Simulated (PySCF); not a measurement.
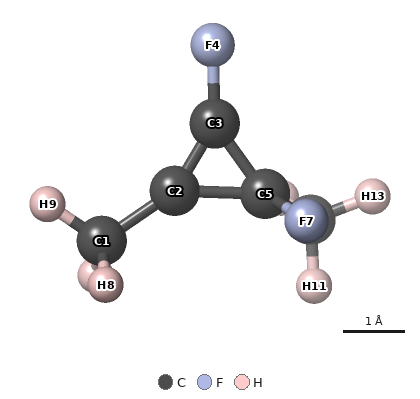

Figure 1. The input geometry of the first run (ball-and-stick view, seen at a tilt; atoms are numbered from 1 in the order of the input).

## What a change does: NMR shielding calculation on C5H6F2

System: C5H6F2.
Method of the first run: GIAO PBE0/6-31G NMR shielding, non-relativistic, gas phase (PySCF 2.14.0).

The geometry comes from this level: PBE0-D3(BJ)/def2-SVP. Text and figures count atoms from 1; the logs count them from 0 in places.

**Input file, the first run**
```
{"job": {"kind": "nmr", "xc": "PBE0", "basis": "6-31G", "pop": true}, "charge": 0, "multiplicity": 1}
C     -2.018072    -0.124505    -0.026061
C     -0.669479     0.454909    -0.137834
C      0.220663     1.295958    -0.581315
F      0.487902     2.322012    -1.350966
C      0.749376     0.329965     0.356401
C      1.663793    -0.828330     0.061157
F      0.991527     0.759501     1.653816
H     -2.354639    -0.099015     1.021796
H     -2.744237     0.424818    -0.640929
H     -2.016022    -1.179548    -0.342818
H      1.454418    -1.661452     0.749293
H      1.533287    -1.179350    -0.971358
H      2.713698    -0.532971     0.205154
```

The first line tells a small driver script what to run in PySCF; the rest is the geometry in Å.

Launched with:
```bash
OMP_NUM_THREADS=1 python <driver script> task.json out
```

Hardware: 1 CPU thread, shared host.

**Output (the first run)**
```
coarse grid: 11328 points
cycle   1  E = -393.1554734940  dE =  1.202e+00  |g| = 6.583e-01  |ddm| = 3.666e+00
cycle   2  E = -393.0691397330  dE =  8.633e-02  |g| = 9.852e-01  |ddm| = 1.980e+00
cycle   3  E = -393.2406217584  dE = -1.715e-01  |g| = 6.442e-02  |ddm| = 1.237e+00
cycle   4  E = -393.2415647392  dE = -9.430e-04  |g| = 2.664e-02  |ddm| = 1.100e-01
cycle   5  E = -393.2417145912  dE = -1.499e-04  |g| = 1.074e-02  |ddm| = 3.277e-02
cycle   6  E = -393.2417414119  dE = -2.682e-05  |g| = 2.542e-03  |ddm| = 1.501e-02
cycle   7  E = -393.2417429521  dE = -1.540e-06  |g| = 4.989e-04  |ddm| = 3.884e-03
final grid: 111480 points
cycle   8  E = -393.2113521710  dE = -1.482e-05  |g| = 8.486e-03  |ddm| = 1.883e-02
cycle   9  E = -393.2113365668  dE =  1.560e-05  |g| = 1.258e-02  |ddm| = 2.345e-02
cycle  10  E = -393.2113678007  dE = -3.123e-05  |g| = 1.472e-03  |ddm| = 1.477e-02
cycle  11  E = -393.2113682904  dE = -4.897e-07  |g| = 3.142e-04  |ddm| = 1.737e-03
cycle  12  E = -393.2113683125  dE = -2.207e-08  |g| = 9.063e-05  |ddm| = 4.141e-04
cycle  13  E = -393.2113683142  dE = -1.750e-09  |g| = 2.476e-05  |ddm| = 1.259e-04
cycle  14  E = -393.2113683144  dE = -1.643e-10  |g| = 2.942e-06  |ddm| = 4.009e-05
converged SCF energy = -393.2113683144

GIAO shielding tensors (ppm)
atom      isotropic    diamagn.    paramagn.     s11        s22        s33       span
  0 C      191.377     247.776     -56.399    177.147    194.484    202.502     25.355
  1 C       98.630     257.003    -158.373     13.298    104.541    178.050    164.752
  2 C       60.972     259.362    -198.390    -33.332     99.918    116.329    149.661
  3 F      325.741     471.029    -145.289    187.438    290.606    499.179    311.741
  4 C      124.488     242.054    -117.566     75.334    102.499    195.630    120.296
  5 C      178.605     248.258     -69.652    153.340    181.074    201.402     48.061
  6 F      321.853     471.109    -149.256    263.815    293.336    408.408    144.594
  7 H       30.563      28.544       2.020     25.840     28.806     37.044     11.204
  8 H       30.557      28.233       2.325     26.084     28.875     36.714     10.630
  9 H       30.732      29.053       1.680     25.956     29.367     36.874     10.918
 10 H       30.503      29.365       1.138     27.030     28.880     35.599      8.569
 11 H       31.905      29.422       2.484     27.768     30.247     37.702      9.934
 12 H       30.547      29.008       1.539     27.008     28.393     36.241      9.233
```

For the second run the input was changed thus:
```diff
-"basis": "6-31G"
+"basis": "STO-3G"
```

What does this change do to the results?

The total energy of the second run is 3199.4 kcal/mol higher, which measures the change of settings and not a stability. The HOMO goes from −7.65 to −4.40 eV. The LUMO goes from 0.66 to 3.81 eV. The dipole moment goes from 2.77 to 1.29 D. Of all shieldings, the largest change is that of F7, by +75.7 ppm. The SCF takes 13 iterations against 14. The basis functions go from 75 to 41.

**Output (the second run)**
```
coarse grid: 11328 points
cycle   1  E = -388.0603385389  dE =  1.228e+00  |g| = 4.961e-01  |ddm| = 4.780e+00
cycle   2  E = -388.0374825254  dE =  2.286e-02  |g| = 6.284e-01  |ddm| = 1.535e+00
cycle   3  E = -388.1519204670  dE = -1.144e-01  |g| = 2.455e-02  |ddm| = 8.178e-01
cycle   4  E = -388.1520864900  dE = -1.660e-04  |g| = 1.457e-02  |ddm| = 5.679e-02
cycle   5  E = -388.1521403255  dE = -5.384e-05  |g| = 7.289e-03  |ddm| = 2.813e-02
cycle   6  E = -388.1521568939  dE = -1.657e-05  |g| = 1.615e-03  |ddm| = 1.119e-02
cycle   7  E = -388.1521576788  dE = -7.848e-07  |g| = 1.567e-04  |ddm| = 2.259e-03
final grid: 111480 points
cycle   8  E = -388.1127469710  dE = -7.792e-06  |g| = 4.047e-03  |ddm| = 1.386e-02
cycle   9  E = -388.1127467902  dE =  1.808e-07  |g| = 4.150e-03  |ddm| = 1.127e-02
cycle  10  E = -388.1127521512  dE = -5.361e-06  |g| = 7.354e-04  |ddm| = 6.081e-03
cycle  11  E = -388.1127523205  dE = -1.693e-07  |g| = 1.212e-04  |ddm| = 1.076e-03
cycle  12  E = -388.1127523245  dE = -4.056e-09  |g| = 2.771e-05  |ddm| = 1.765e-04
cycle  13  E = -388.1127523248  dE = -2.487e-10  |g| = 2.644e-06  |ddm| = 4.375e-05
converged SCF energy = -388.1127523248

GIAO shielding tensors (ppm)
atom      isotropic    diamagn.    paramagn.     s11        s22        s33       span
  0 C      218.535     244.418     -25.883    207.396    218.625    229.585     22.189
  1 C      149.395     261.301    -111.906     75.646    151.531    221.009    145.364
  2 C      122.452     268.508    -146.056     44.568    158.439    164.349    119.781
  3 F      361.392     452.507     -91.115    247.987    278.326    557.864    309.877
  4 C      178.119     254.178     -76.059    138.102    148.531    247.725    109.623
  5 C      215.264     245.316     -30.051    205.064    210.478    230.251     25.187
  6 F      397.524     456.236     -58.712    363.333    401.755    427.483     64.150
  7 H       31.159      29.532       1.626     25.828     28.552     39.096     13.267
  8 H       30.895      28.746       2.149     25.797     28.473     38.416     12.619
  9 H       31.274      30.313       0.960     25.951     29.015     38.855     12.904
 10 H       31.266      30.601       0.665     26.528     28.618     38.650     12.122
 11 H       32.167      31.160       1.007     27.159     29.692     39.650     12.490
 12 H       31.330      29.301       2.029     26.486     28.301     39.202     12.716
```

**The two runs side by side**

```csv
quantity,the first run,the second run
outcome,converged,converged
total energy (hartree),−393.211368,−388.112752
HOMO (eV),−7.65,−4.40
LUMO (eV),0.66,3.81
dipole moment (D),2.77,1.29
shielding of C1 (ppm),191.4,218.5
shielding of C2 (ppm),98.6,149.4
shielding of C3 (ppm),61.0,122.5
shielding of F4 (ppm),325.7,361.4
shielding of C5 (ppm),124.5,178.1
shielding of C6 (ppm),178.6,215.3
shielding of F7 (ppm),321.9,397.5
SCF iterations,14,13
basis functions,75,41
wall time (shared host),10 s,5.6 s
```

Hardware used for the timed runs behind this: one thread of Arm Neoverse N1. The machines were shared with other jobs.
